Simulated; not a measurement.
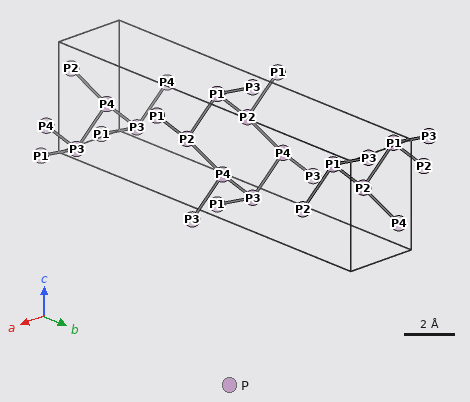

Fig. 1: The structure (ball-and-stick view of the cell 2 times as large as that of the calculation, set on its symmetry axes, seen at an oblique angle; neighbours outside the cell are drawn fainter; atoms are numbered from 1 in the order of the input).

**What a change does: single-point calculation on P**

System: P (Cmce, 4 atoms in the cell).
Method of the first run: DFT, BLYP, plane waves (420 eV) with PAW, scalar-relativistic, no spin polarisation.

Text and figures count atoms from 1; the logs count them from 0 in places.

**Input file, the first run**
```yaml
crystal:
  lattice:
    - [1.6834061258, -8.6891708312, 0.0]
    - [1.6834061258, 8.6891708312, 0.0]
    - [0.0, 0.0, 4.860656622]
  atoms:
    - { symbol: P, position: [0.0607071705, 0.9392928295, 0.9043653986] }
    - { symbol: P, position: [0.5607071705, 0.4392928295, 0.5956346014] }
    - { symbol: P, position: [0.9392928295, 0.0607071705, 0.0956346014] }
    - { symbol: P, position: [0.4392928295, 0.5607071705, 0.4043653986] }
hamiltonian:
  xc: blyp
  pseudopotentials:
    kind: paw
    paw:
      P: "pseudopotentials/P.paw"
basis:
  ecutwfc: 420
  fft_grid_basis: typed
kpoints:
  mp_grid: { grid: [5, 5, 4], shift: [0, 0, 0] }
magnetization:
  spin_polarized: false
scf:
  occupations: { method: fermi_dirac, width: 0.1 }
```

Hardware: 4 threads of an x86-64 CPU, shared host.

**Output, shortened to warnings, some set-up lines, iterations and results (the first run)**
```
Basis set: ecut = 420 eV, 2769 PW (Γ), exchange–correlation on 120×120×72 points (8 copies of the dense FFT grid, shifted against one another)
Symmetry: 8 space group operations
k-points: 27 of 100
Initial density: superposition of atomic densities (neutral atoms: chi_scale 0, normalization atom), corrected by the library's trained network
[...]
SCF iter   1: F=—  HF=-3038.894240 eV  |F-HF|=—  |Δ(HF+E_count)|=         —  Δρ=5.29e-3  dr2=5.60e-2  ethr=1.77e-3  ⟨swp⟩=8.1  Hψ=2948  notcnv=0
SCF iter   2: F=—  HF=-3038.879343 eV  |F-HF|=—  |Δ(HF+E_count)|=   1.49e-2  Δρ=2.46e-3  dr2=1.12e-2  ethr=2.80e-4  ⟨swp⟩=2.6  Hψ=784  notcnv=0
SCF iter   3: F=—  HF=-3038.876321 eV  |F-HF|=—  |Δ(HF+E_count)|=   3.02e-3  Δρ=3.59e-4  dr2=6.98e-4  ethr=5.62e-5  ⟨swp⟩=2.6  Hψ=657  notcnv=0
SCF iter   4: F=—  HF=-3038.876225 eV  |F-HF|=—  |Δ(HF+E_count)|=   9.63e-5  Δρ=1.24e-4  dr2=1.11e-4  ethr=3.49e-6  ⟨swp⟩=2.3  Hψ=554  notcnv=0
SCF iter   5: F=—  HF=-3038.876218 eV  |F-HF|=—  |Δ(HF+E_count)|=   7.12e-6  Δρ=4.34e-5  dr2=9.33e-6  ethr=5.57e-7  ⟨swp⟩=2.5  Hψ=603  notcnv=0
SCF iter   6: F=—  HF=-3038.876210 eV  |F-HF|=—  |Δ(HF+E_count)|=   7.59e-6  Δρ=1.36e-5  dr2=5.07e-7  ethr=4.67e-8  ⟨swp⟩=2.6  Hψ=655  notcnv=0
SCF iter   7: F=-3038.876210 eV  HF=-3038.876210 eV  |F-HF|=9.34e-9  |Δ(HF+E_count)|=  2.49e-10  Δρ=4.26e-6  dr2=4.12e-8  ethr=5.00e-10  ⟨swp⟩=3.0  Hψ=932  notcnv=0
SCF 1 converged in 7 iterations: F = -3038.876210 eV  dr2 = 4.12e-8
SCF converged after 7 iterations
Free energy (F): -3038.876210 eV
Harris-Foulkes:  -3038.876210 eV  (|F-HF|=9.34e-9)
Internal energy: -3038.875456 eV  (E = F + TS)
E sigma→0 (E₀):  -3038.875833 eV
Entropy (-TS):   -0.000755 eV (-0.189 meV/atom)
Fermi energy:    2.261084 eV
--- Per-component energies (eV) ---
  E_band       = -84.174356
  E_kinetic    = 277.418731
  E_local      = -1151.501469  (includes V_loc(G=0)·N_el)
  E_nonlocal   = 139.936398
  E_hartree    = 456.917685
  E_xc         = -238.587817
  E_vxc        = -231.610959  (∫ρ·V_xc dr)
  E_paw        = -2298.980269  (= ΣΔE_a)
  E_vpaw       = -32.253605  (= ΣTr[D̂ρ^β])
  E_aug_tail   = 0.000014  (compensation charges beyond the density's cutoff)
  E_ewald      = -224.144369
  E_core_change = 0.065642  (= ΣΔE_core)
  E_smearing   = -0.000755  (= −TS)
  E_closure    = -0.000000  (closes the sum)
  Σ components = -3038.876210   (vs F -3038.876210, Δ=0.00e0)
```

The second run used a changed input.

**The two runs side by side**

| quantity | the first run | the second run |
| --- | --- | --- |
| outcome | converged | converged |
| free energy per atom (eV) | −759.7191 | −760.0521 |
| SCF iterations | 7 | 13 |
| irreducible k-points | 27 | 27 |
| plane waves at Γ | 2769 | 2769 |
| wall time (shared host) | 0.51 s | 15 s |

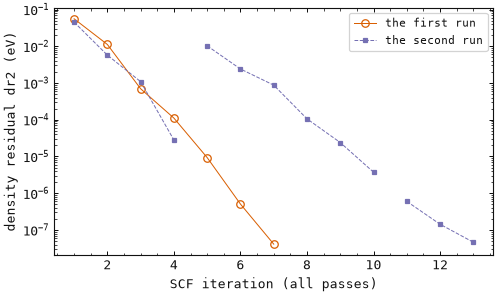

Fig. 2: Convergence of the two runs: density residual dr2 against the SCF iteration. A break in a curve parts two SCF passes. The first run takes 7 iterations in all, and the second run takes 13.

What was changed in the input?

The change (lines with − go, lines with + come):
```diff
-  xc: blyp
+  xc: b3lyp
```

The total energies belong to different methods, so their difference says nothing on which is more stable or more accurate. The functional changes from BLYP to b3lyp. The SCF takes 13 iterations against 7.

**Output, shortened to warnings, some set-up lines, iterations and results (the second run)**
```
Basis set: ecut = 420 eV, 2769 PW (Γ), exchange–correlation on 120×120×72 points (8 copies of the dense FFT grid, shifted against one another)
Symmetry: 8 space group operations
k-points: 27 of 100
Initial density: superposition of atomic densities (neutral atoms: chi_scale 0, normalization atom), corrected by the library's trained network
[...]
SCF iter   1: F=—  HF=-3036.926864 eV  |F-HF|=—  |Δ(HF+E_count)|=         —  Δρ=4.87e-3  dr2=4.55e-2  ethr=1.77e-3  ⟨swp⟩=6.9  Hψ=1864  notcnv=0
SCF iter   2: F=—  HF=-3036.914709 eV  |F-HF|=—  |Δ(HF+E_count)|=   1.22e-2  Δρ=1.80e-3  dr2=5.75e-3  ethr=2.28e-4  ⟨swp⟩=3.2  Hψ=950  notcnv=0
SCF iter   3: F=—  HF=-3036.913582 eV  |F-HF|=—  |Δ(HF+E_count)|=   1.13e-3  Δρ=6.19e-4  dr2=1.09e-3  ethr=2.88e-5  ⟨swp⟩=3.1  Hψ=867  notcnv=0
SCF iter   4: F=-3036.913417 eV  HF=-3036.913399 eV  |F-HF|=1.83e-5  |Δ(HF+E_count)|=   1.83e-4  Δρ=1.75e-4  dr2=2.81e-5  ethr=1.35e-7  ⟨swp⟩=3.3  Hψ=1627  notcnv=0
SCF 1 stopped early in 4 iterations: F = -3036.913417 eV  dr2 = 2.81e-5
[... 6 lines ...]
SCF 2 stopped early in 6 iterations: F = -3040.208145 eV  dr2 = 3.74e-6
SCF iter   1: F=—  HF=-3040.208207 eV  |F-HF|=—  |Δ(HF+E_count)|=         —  Δρ=2.17e-5  dr2=6.00e-7  ethr=1.78e-7  ⟨swp⟩=5.9  Hψ=1159  notcnv=0
SCF iter   2: F=—  HF=-3040.208207 eV  |F-HF|=—  |Δ(HF+E_count)|=   3.73e-8  Δρ=4.87e-6  dr2=1.43e-7  ethr=7.93e-11  ⟨swp⟩=2.8  Hψ=1554  notcnv=0
SCF iter   3: F=-3040.208208 eV  HF=-3040.208208 eV  |F-HF|=1.55e-8  |Δ(HF+E_count)|=   9.39e-7  Δρ=5.48e-6  dr2=4.63e-8  ethr=7.93e-11  ⟨swp⟩=4.7  Hψ=1291  notcnv=0  defer=2
SCF 3 converged in 3 iterations: F = -3040.208208 eV  dr2 = 4.63e-8
hybrid outer 2: dexx = +1.209e-6 eV, tail = 9.46e-8 eV, Δε = 1.10e-3 eV (about 1.10e-4 eV left of the loop's levels)
hybrid SCF converged: 2 outer / 9 inner (+4 warm-up), last move |dexx| = 1.21e-6 eV, tail = 9.46e-8 eV
Stability not checked: this state was not tested for a lower state beside it, because the functional holds exact exchange (a hybrid, or Hartree-Fock), whose exchange loop this test does not read (fock_operator; see scf.lower_state_search)
Free energy (F): -3040.208208 eV
Frozen-core exchange: fock
Harris-Foulkes:  -3040.208208 eV  (|F-HF|=1.55e-8)
Internal energy: -3040.208203 eV  (E = F + TS)
E sigma→0 (E₀):  -3040.208205 eV
Entropy (-TS):   -0.000006 eV (-0.001 meV/atom)
Fermi energy:    2.008437 eV
--- Per-component energies (eV) ---
  E_band       = -110.826163
  E_kinetic    = 276.324916
  E_local      = -1148.265169  (includes V_loc(G=0)·N_el)
  E_nonlocal   = 138.397112
  E_hartree    = 455.978466
  E_xc         = -198.531083
  E_vxc        = -192.744419  (∫ρ·V_xc dr)
  E_exx        = -31.845783  (= α·E_x^exact, valence–valence)
  E_paw        = -2307.985127  (= ΣΔE_a)
  E_vpaw       = -32.804419  (= ΣTr[D̂ρ^β])
  E_aug_tail   = 0.000014  (compensation charges beyond the density's cutoff)
  E_ewald      = -224.144369
  E_core_change = -0.137179  (= ΣΔE_core)
  E_smearing   = -0.000006  (= −TS)
  E_closure    = -0.000000  (closes the sum)
  Σ components = -3040.208208   (vs F -3040.208208, Δ=0.00e0)
  guard bands above this table: 2 of the run's 14 bands. The solve was not asked for them (output.publish_guard_bands: true or output.eigenvalues: true publishes all)
```
